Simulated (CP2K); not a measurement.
# NEXAFS of methyloxirane from linear-response TDDFT, part 2 of 2

Wanted: line positions and strengths at the O K edge of methyloxirane.

CP2K 2026.2; core excitations of methyloxirane by linear-response TDDFT with core-valence separation.

So far. Step 4 (GW2X correction, O K edge): Against PBEh(45%) in aug-cc-pVDZ, the leading line moves by +4.62 eV, to 535.30 eV. Step 5 (Another functional, O K edge): Against PBEh(45%) in aug-cc-pVDZ, the leading line moves by +5.69 eV, to 536.37 eV; the strength of O4's goes from 0.0370 to 0.0478.

### Step 6. Another basis, O K edge

Level of this step: core excitations by linear-response TDDFT with core-valence separation, all-electron GAPW, PBEh(45%) (CP2K).

Changed: basis from aug-cc-pVDZ to pc-2.

run.inp reads:

```
&GLOBAL
  PROJECT mol
  RUN_TYPE ENERGY
  PRINT_LEVEL LOW
  PREFERRED_DIAG_LIBRARY SCALAPACK
&END GLOBAL
&FORCE_EVAL
  &DFT
    BASIS_SET_FILE_NAME EMSL_BASIS_SETS
    POTENTIAL_FILE_NAME POTENTIAL
    AUTO_BASIS RI_XAS MEDIUM
    CHARGE 0
    &MGRID
      CUTOFF 300
      REL_CUTOFF 50
      NGRIDS 5
    &END MGRID
    &QS
      METHOD GAPW
    &END QS
    &POISSON
      PERIODIC NONE
      PSOLVER WAVELET
    &END POISSON
    &SCF
      SCF_GUESS ATOMIC
      EPS_SCF 1.0E-07
      MAX_SCF 60
    &END SCF
    &XC
      &XC_FUNCTIONAL
        &HYB_GGA_XC_PBEH
          _BETA 0.45
        &END HYB_GGA_XC_PBEH
      &END XC_FUNCTIONAL
      &HF
        FRACTION 0.45
        &MEMORY
          MAX_MEMORY 4800
        &END MEMORY
      &END HF
    &END XC
    &XAS_TDP
      &DONOR_STATES
        DEFINE_EXCITED BY_INDEX
        ATOM_LIST 4
        STATE_TYPES 1s
        N_SEARCH 4
        LOCALIZE
      &END DONOR_STATES
      TAMM_DANCOFF T
      N_EXCITED 30
      GRID O 150 200
      &KERNEL
        RI_REGION 3
        &XC_FUNCTIONAL
          &HYB_GGA_XC_PBEH
            _BETA 0.45
          &END HYB_GGA_XC_PBEH
        &END XC_FUNCTIONAL
        &EXACT_EXCHANGE
          FRACTION 0.45
        &END EXACT_EXCHANGE
      &END KERNEL
    &END XAS_TDP
    &LOCALIZE
    &END LOCALIZE
  &END DFT
  &SUBSYS
    &CELL
      ABC 12 12 12
      PERIODIC NONE
    &END CELL
    &TOPOLOGY
      &CENTER_COORDINATES
      &END CENTER_COORDINATES
    &END TOPOLOGY
    &COORD
      C    -1.200883   -0.067522    0.372709
      C     0.051417    0.455129   -0.274275
      C     1.305536   -0.316831   -0.309470
      O     1.149433    0.785814    0.620898
      H    -0.950400   -0.762325    1.185079
      H    -1.792144    0.757497    0.794519
      H    -1.829835   -0.594568   -0.359625
      H    -0.094153    1.198007   -1.067319
      H     1.331852   -1.310260    0.149152
      H     2.029176   -0.144941   -1.111669
    &END COORD
    &KIND C
      BASIS_SET pc-2
      POTENTIAL ALL
    &END KIND
    &KIND O
      BASIS_SET pc-2
      POTENTIAL ALL
    &END KIND
    &KIND H
      BASIS_SET pc-2
      POTENTIAL ALL
    &END KIND
  &END SUBSYS
&END FORCE_EVAL
```

On the command line:

```console
$ OMP_NUM_THREADS=2 cp2k.psmp -i run.inp -o run.out
```

Numbers of over 12 decimals in the logs are rounded to 6 here.

What it wrote:

```text
 [... SCF ...]
 Total energy:                                              -192.976858
 [...]
  # Start of calculations for donor state of type 1s for atom   4 of kind O
    The following localized MO(s) have been associated with the donor state(s)
    based on the overlap with the components of a minimal STO basis:
                                             Spin   MO index     overlap(sum)
                                                1          1          0.99906
    The next best overlap for spin 1 is 0.00000 for MO with index    1
    Mulliken population analysis retricted to the associated MO(s) yields:
                                                  Spin  MO index     charge
                                                     1         1      1.000
    Calculations done:
    First singlet XAS excitation energy (eV):                530.166164
  !===========================================================================!
  !     End of TDDFPT driven X-rays absorption spectroscopy calculations      !
  !===========================================================================!
 ENERGY| Total FORCE_EVAL ( QS ) energy [hartree]           -192.976858
```

Run time: 53 s. Hardware: 2 threads of Arm Neoverse V1, shared host; peak memory 1.9 GiB.

Against PBEh(45%) in aug-cc-pVDZ, the leading line moves by -0.51 eV, to 530.17 eV; the strength of O4's goes from 0.0370 to 0.0418. The next line of O4 over the strength cut lies 0.42 eV higher, against 0.48.

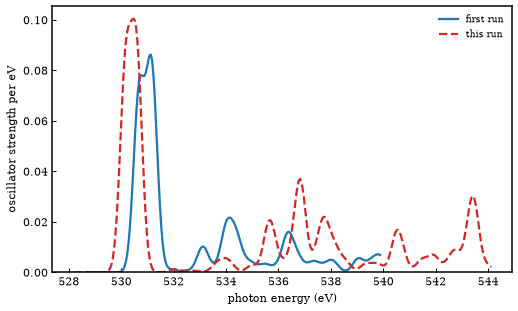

This run beside the first.

### Step 7. Full TDDFT, O K edge

Changed: the Tamm–Dancoff approximation dropped. The orbitals of the earlier run with this functional and basis are copied in, so most of the SCF is skipped.

run.inp reads:

```
&GLOBAL
  PROJECT mol
  RUN_TYPE ENERGY
  PRINT_LEVEL LOW
  PREFERRED_DIAG_LIBRARY SCALAPACK
&END GLOBAL
&FORCE_EVAL
  &DFT
    BASIS_SET_FILE_NAME EMSL_BASIS_SETS
    POTENTIAL_FILE_NAME POTENTIAL
    AUTO_BASIS RI_XAS MEDIUM
    CHARGE 0
    &MGRID
      CUTOFF 300
      REL_CUTOFF 50
      NGRIDS 5
    &END MGRID
    &QS
      METHOD GAPW
    &END QS
    &POISSON
      PERIODIC NONE
      PSOLVER WAVELET
    &END POISSON
    &SCF
      SCF_GUESS RESTART
      EPS_SCF 1.0E-07
      MAX_SCF 60
    &END SCF
    &XC
      &XC_FUNCTIONAL
        &HYB_GGA_XC_PBEH
          _BETA 0.45
        &END HYB_GGA_XC_PBEH
      &END XC_FUNCTIONAL
      &HF
        FRACTION 0.45
        &MEMORY
          MAX_MEMORY 4800
        &END MEMORY
      &END HF
    &END XC
    &XAS_TDP
      &DONOR_STATES
        DEFINE_EXCITED BY_INDEX
        ATOM_LIST 4
        STATE_TYPES 1s
        N_SEARCH 4
        LOCALIZE
      &END DONOR_STATES
      TAMM_DANCOFF F
      N_EXCITED 30
      GRID O 150 200
      &KERNEL
        RI_REGION 3
        &XC_FUNCTIONAL
          &HYB_GGA_XC_PBEH
            _BETA 0.45
          &END HYB_GGA_XC_PBEH
        &END XC_FUNCTIONAL
        &EXACT_EXCHANGE
          FRACTION 0.45
        &END EXACT_EXCHANGE
      &END KERNEL
    &END XAS_TDP
    &LOCALIZE
    &END LOCALIZE
  &END DFT
  &SUBSYS
    &CELL
      ABC 12 12 12
      PERIODIC NONE
    &END CELL
    &TOPOLOGY
      &CENTER_COORDINATES
      &END CENTER_COORDINATES
    &END TOPOLOGY
    &COORD
      C    -1.200883   -0.067522    0.372709
      C     0.051417    0.455129   -0.274275
      C     1.305536   -0.316831   -0.309470
      O     1.149433    0.785814    0.620898
      H    -0.950400   -0.762325    1.185079
      H    -1.792144    0.757497    0.794519
      H    -1.829835   -0.594568   -0.359625
      H    -0.094153    1.198007   -1.067319
      H     1.331852   -1.310260    0.149152
      H     2.029176   -0.144941   -1.111669
    &END COORD
    &KIND C
      BASIS_SET aug-cc-pVDZ
      POTENTIAL ALL
    &END KIND
    &KIND O
      BASIS_SET aug-cc-pVDZ
      POTENTIAL ALL
    &END KIND
    &KIND H
      BASIS_SET aug-cc-pVDZ
      POTENTIAL ALL
    &END KIND
  &END SUBSYS
&END FORCE_EVAL
```

What it wrote:

```text
 [... SCF ...]
 Total energy:                                              -192.926899
 [...]
  # Start of calculations for donor state of type 1s for atom   4 of kind O
    The following localized MO(s) have been associated with the donor state(s)
    based on the overlap with the components of a minimal STO basis:
                                             Spin   MO index     overlap(sum)
                                                1          1          0.99668
    The next best overlap for spin 1 is 0.00000 for MO with index    1
    Mulliken population analysis retricted to the associated MO(s) yields:
                                                  Spin  MO index     charge
                                                     1         1      0.997
    Calculations done:
    First singlet XAS excitation energy (eV):                530.678611
  !===========================================================================!
  !     End of TDDFPT driven X-rays absorption spectroscopy calculations      !
  !===========================================================================!
 ENERGY| Total FORCE_EVAL ( QS ) energy [hartree]           -192.926899
```

Wall time 12 s (2 threads); peak memory 1.3 GiB.

Against PBEh(45%) in aug-cc-pVDZ, the leading lines stay where they were.

### Step 8. Scalar relativity, O K edge

Changed: relativity from none to ZORA.

run.inp reads:

```
&GLOBAL
  PROJECT mol
  RUN_TYPE ENERGY
  PRINT_LEVEL LOW
  PREFERRED_DIAG_LIBRARY SCALAPACK
&END GLOBAL
&FORCE_EVAL
  &DFT
    BASIS_SET_FILE_NAME EMSL_BASIS_SETS
    POTENTIAL_FILE_NAME POTENTIAL
    AUTO_BASIS RI_XAS MEDIUM
    CHARGE 0
    &MGRID
      CUTOFF 300
      REL_CUTOFF 50
      NGRIDS 5
    &END MGRID
    &QS
      METHOD GAPW
    &END QS
    &POISSON
      PERIODIC NONE
      PSOLVER WAVELET
    &END POISSON
    &SCF
      SCF_GUESS ATOMIC
      EPS_SCF 1.0E-07
      MAX_SCF 60
    &END SCF
    &RELATIVISTIC
      METHOD ZORA
      ZORA_TYPE MP
      TRANSFORMATION ATOM
    &END RELATIVISTIC
    &XC
      &XC_FUNCTIONAL
        &HYB_GGA_XC_PBEH
          _BETA 0.45
        &END HYB_GGA_XC_PBEH
      &END XC_FUNCTIONAL
      &HF
        FRACTION 0.45
        &MEMORY
          MAX_MEMORY 4800
        &END MEMORY
      &END HF
    &END XC
    &XAS_TDP
      &DONOR_STATES
        DEFINE_EXCITED BY_INDEX
        ATOM_LIST 4
        STATE_TYPES 1s
        N_SEARCH 4
        LOCALIZE
      &END DONOR_STATES
      TAMM_DANCOFF T
      N_EXCITED 30
      GRID O 150 200
      &KERNEL
        RI_REGION 3
        &XC_FUNCTIONAL
          &HYB_GGA_XC_PBEH
            _BETA 0.45
          &END HYB_GGA_XC_PBEH
        &END XC_FUNCTIONAL
        &EXACT_EXCHANGE
          FRACTION 0.45
        &END EXACT_EXCHANGE
      &END KERNEL
    &END XAS_TDP
    &LOCALIZE
    &END LOCALIZE
  &END DFT
  &SUBSYS
    &CELL
      ABC 12 12 12
      PERIODIC NONE
    &END CELL
    &TOPOLOGY
      &CENTER_COORDINATES
      &END CENTER_COORDINATES
    &END TOPOLOGY
    &COORD
      C    -1.200883   -0.067522    0.372709
      C     0.051417    0.455129   -0.274275
      C     1.305536   -0.316831   -0.309470
      O     1.149433    0.785814    0.620898
      H    -0.950400   -0.762325    1.185079
      H    -1.792144    0.757497    0.794519
      H    -1.829835   -0.594568   -0.359625
      H    -0.094153    1.198007   -1.067319
      H     1.331852   -1.310260    0.149152
      H     2.029176   -0.144941   -1.111669
    &END COORD
    &KIND C
      BASIS_SET aug-cc-pVDZ
      POTENTIAL ALL
    &END KIND
    &KIND O
      BASIS_SET aug-cc-pVDZ
      POTENTIAL ALL
    &END KIND
    &KIND H
      BASIS_SET aug-cc-pVDZ
      POTENTIAL ALL
    &END KIND
  &END SUBSYS
&END FORCE_EVAL
```

What it wrote:

```text
 [... SCF ...]
 Total energy:                                              -193.060235
 [...]
  # Start of calculations for donor state of type 1s for atom   4 of kind O
    The following localized MO(s) have been associated with the donor state(s)
    based on the overlap with the components of a minimal STO basis:
                                             Spin   MO index     overlap(sum)
                                                1          1          0.99483
    The next best overlap for spin 1 is 0.00000 for MO with index    1
    Mulliken population analysis retricted to the associated MO(s) yields:
                                                  Spin  MO index     charge
                                                     1         1      0.995
    Calculations done:
    First singlet XAS excitation energy (eV):                531.630315
  !===========================================================================!
  !     End of TDDFPT driven X-rays absorption spectroscopy calculations      !
  !===========================================================================!
 ENERGY| Total FORCE_EVAL ( QS ) energy [hartree]           -193.060235
```

Wall time 39 s (2 threads); peak memory 1.4 GiB; 69 s of CPU time.

Against PBEh(45%) in aug-cc-pVDZ, the leading line moves by +0.95 eV, to 531.63 eV.

### Step 9. A changed run, O K edge

In this try the input is made faulty on purpose, to show what that does.

run.inp reads:

```
&GLOBAL
  PROJECT mol
  RUN_TYPE ENERGY
  PRINT_LEVEL LOW
  PREFERRED_DIAG_LIBRARY SCALAPACK
&END GLOBAL
&FORCE_EVAL
  &DFT
    BASIS_SET_FILE_NAME EMSL_BASIS_SETS
    POTENTIAL_FILE_NAME POTENTIAL
    AUTO_BASIS RI_XAS MEDIUM
    CHARGE 0
    &MGRID
      CUTOFF 300
      REL_CUTOFF 50
      NGRIDS 5
    &END MGRID
    &QS
      METHOD GAPW
    &END QS
    &POISSON
      PERIODIC NONE
      PSOLVER WAVELET
    &END POISSON
    &SCF
      SCF_GUESS RESTART
      EPS_SCF 1.0E-07
      MAX_SCF 60
    &END SCF
    &XC
      &XC_FUNCTIONAL
        &HYB_GGA_XC_PBEH
          _BETA 0.45
        &END HYB_GGA_XC_PBEH
      &END XC_FUNCTIONAL
      &HF
        FRACTION 0.45
        &MEMORY
          MAX_MEMORY 4800
        &END MEMORY
      &END HF
    &END XC
    &XAS_TDP
      &DONOR_STATES
        DEFINE_EXCITED BY_INDEX
        ATOM_LIST 4
        STATE_TYPES 1s
        N_SEARCH 4
        LOCALIZE
      &END DONOR_STATES
      TAMM_DANCOFF T
      N_EXCITED 30
      GRID O 150 200
      &KERNEL
        RI_REGION 3
        &XC_FUNCTIONAL
          &HYB_GGA_XC_PBEH
            _BETA 0.45
          &END HYB_GGA_XC_PBEH
        &END XC_FUNCTIONAL
      &END KERNEL
    &END XAS_TDP
    &LOCALIZE
    &END LOCALIZE
  &END DFT
  &SUBSYS
    &CELL
      ABC 12 12 12
      PERIODIC NONE
    &END CELL
    &TOPOLOGY
      &CENTER_COORDINATES
      &END CENTER_COORDINATES
    &END TOPOLOGY
    &COORD
      C    -1.200883   -0.067522    0.372709
      C     0.051417    0.455129   -0.274275
      C     1.305536   -0.316831   -0.309470
      O     1.149433    0.785814    0.620898
      H    -0.950400   -0.762325    1.185079
      H    -1.792144    0.757497    0.794519
      H    -1.829835   -0.594568   -0.359625
      H    -0.094153    1.198007   -1.067319
      H     1.331852   -1.310260    0.149152
      H     2.029176   -0.144941   -1.111669
    &END COORD
    &KIND C
      BASIS_SET aug-cc-pVDZ
      POTENTIAL ALL
    &END KIND
    &KIND O
      BASIS_SET aug-cc-pVDZ
      POTENTIAL ALL
    &END KIND
    &KIND H
      BASIS_SET aug-cc-pVDZ
      POTENTIAL ALL
    &END KIND
  &END SUBSYS
&END FORCE_EVAL
```

What it wrote:

```text
 [... SCF ...]
 Total energy:                                              -192.926899
 [...]
  # Start of calculations for donor state of type 1s for atom   4 of kind O
    The following localized MO(s) have been associated with the donor state(s)
    based on the overlap with the components of a minimal STO basis:
                                             Spin   MO index     overlap(sum)
                                                1          1          0.99668
    The next best overlap for spin 1 is 0.00000 for MO with index    1
    Mulliken population analysis retricted to the associated MO(s) yields:
                                                  Spin  MO index     charge
                                                     1         1      0.997
    Calculations done:
    First singlet XAS excitation energy (eV):                533.693849
  !===========================================================================!
  !     End of TDDFPT driven X-rays absorption spectroscopy calculations      !
  !===========================================================================!
 ENERGY| Total FORCE_EVAL ( QS ) energy [hartree]           -192.926899
```

Elapsed: 12 s, on 2 threads; peak memory 1.3 GiB.

The input has a fault: exact exchange is left out of the kernel though the ground state has it. Against PBEh(45%) in aug-cc-pVDZ, the leading line moves by +4.64 eV, to 535.32 eV; the strength of O4's goes from 0.0370 to 0.0016, so the two may not be the same state.

Exact exchange in the kernel carries most of the electron–hole attraction. Without it the lines fall back towards bare orbital-energy differences, higher up and mixed.

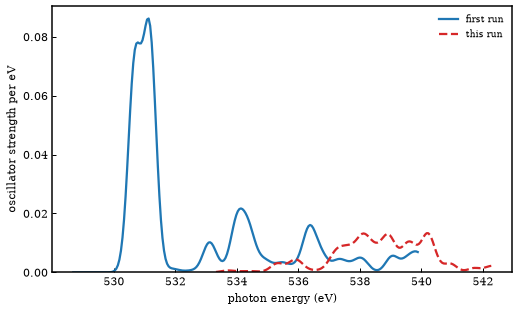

This run beside the first.

### Step 10. The O K edge level by level

```
           level  exact exchange (%)  O4 (eV)
       PBEh(45%)                  45   530.68
       PBEh(60%)                  60   536.37
PBEh(45%) + GW2X                  45   535.30
```

Leading lines.

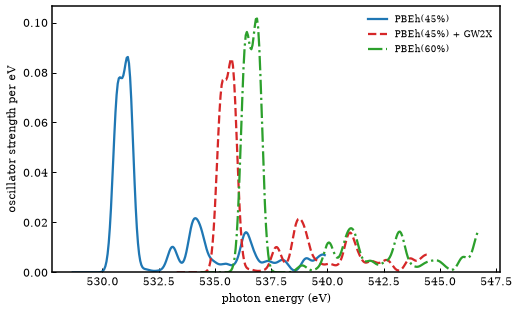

The spectrum at each level.

### Step 11. Results

```
O 1s ionisation energy, PBEh(45%) + GW2X  : O4 537.98 eV
O K edge, leading lines, PBEh(45%) + GW2X : O4 535.30 eV
```

ZORA raises the O K line by 0.95 eV in this basis. At the O K edge the leading line of O4 moves from 530.7 eV (PBEh(45%)) to 536.4 eV (PBEh(60%)); with GW2X it lies at 535.3 eV (PBEh(45%)). Lines are vertical, at one geometry, with no vibrational structure. GW2X ionisation energies and lines can be off by 1 to 2 eV either way, and a good line position may hide errors that cancel. These values hold no scalar relativity, about 0.4 eV for O 1s. Rydberg lines, and the discretised continuum above threshold, depend on the basis and the box.

[Banner, clock and machine lines of the logs are left out without a mark of their own.]

[Logs are printed without paths, hosts, clocks, repeated set-up lines and the standing remarks that a program may print on its own settings, such as how far it seeks lower states.]

[Hosts, paths, dates, database ids (printed as entryN), source tags and the programs' standing remarks are cut or masked in the printed files.]
